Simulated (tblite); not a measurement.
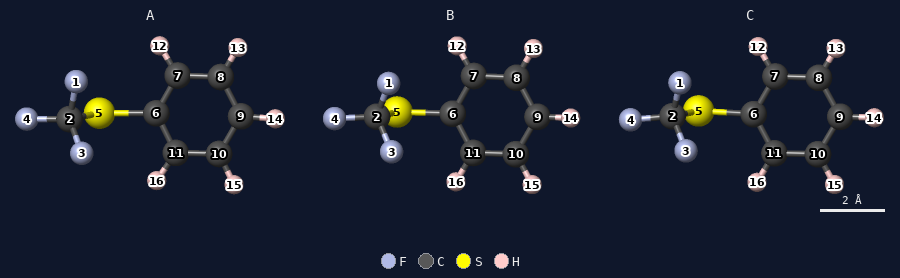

3 geometries from one relaxation of C₇H₅F₃S, in shuffled order. Style: ball-and-stick. Shown face on.

The calculation used GFN2-xTB geometry optimisation, gas phase (tblite). 

Q: Put them in the order of the run, from the start to the converged end.

A: A, C, B. They are steps 0, 19, 49, at +8.97 kcal/mol, +0.69 kcal/mol relative to the last. Over 49 geometry steps the energy falls by 8.97 kcal/mol. The largest move after the best rigid fit is that of F1, 0.39 Å. Largest moves by element: F 0.39 Å, C 0.25 Å, H 0.24 Å, S 0.22 Å. Near-neighbour distances that change, for instance: F1–C2 1.397 → 1.336 Å, C2–F4 1.376 → 1.327 Å, C2–F3 1.364 → 1.336 Å, S5–C6 1.816 → 1.798 Å. Bond angles that change, for instance: C2–S5–C6 109.6° → 95.6°, F3–C2–F4 113.6° → 107.7°, F1–C2–S5 106.4° → 112.0°.

The GFN2-xTB geometry optimisation behind this (16 atoms in its input) needed 0.29 s of wall time on 2 threads of Intel Xeon 6975P-C, with a peak memory of 0.18 GiB. The host was shared, so the time is rough.
